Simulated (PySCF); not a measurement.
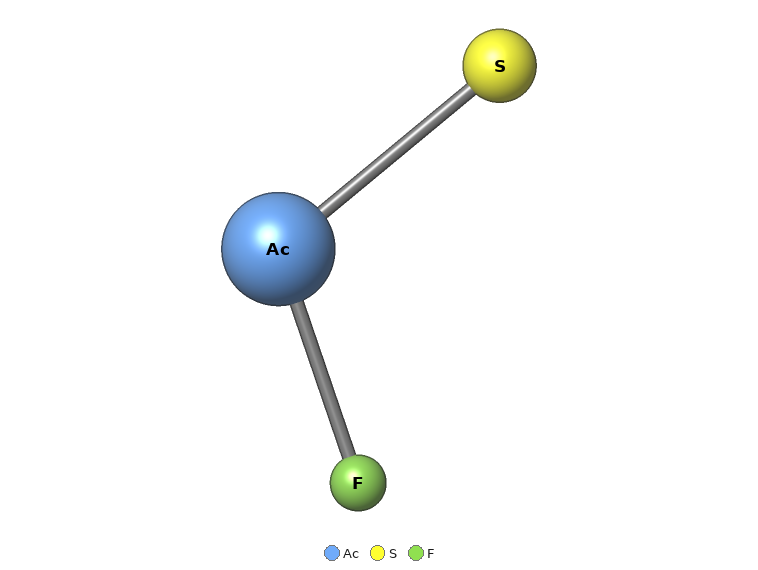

All atoms lie in one plane, which faces the viewer. Charge 0, singlet. The computed structure is the end point of a B3LYP/RSC97/def2-SVP with core potentials optimisation.

Question: List the symmetry elements and name the point group.

Answer: It has 1 mirror plane, so the point group is Cs. The group has 2 operations. The geometry is achiral, and symmetry allows a dipole moment.

The search tried a few shapes and spins; others may lie lower.

Run time: the calculation behind this (3 atoms in its input) took 58 s on 4 threads (processor not recorded).
